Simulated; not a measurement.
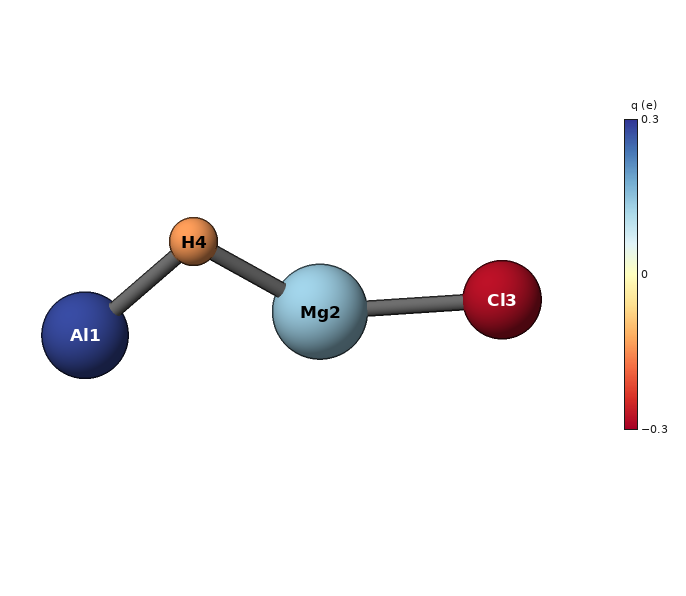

Atoms are coloured by their Mulliken charges. Charge 0, doublet. Computed geometry: PBE-D4/def2-SVP optimisation. No frequency run is at hand to confirm it as a minimum. Properties computed with UKS PBE-D4/def2-SVP.

**Which atom carries the highest charge (most positive or least negative)?**

Al1 (0.28 e).

**And the lowest?**

Cl3 (−0.28 e).

Give the Mulliken charges atom by atom.

| atom | value (e) |
| --- | --- |
| Al1 | 0.28 |
| Mg2 | 0.13 |
| Cl3 | −0.28 |
| H4 | −0.14 |

Mulliken values depend strongly on the basis set and can even reverse the polarity of a bond.

Run time: the run behind this (4 atoms in its input) took 12 s of wall time on 2 threads of Intel Xeon 6975P-C. The host was shared, and the program was a development build.
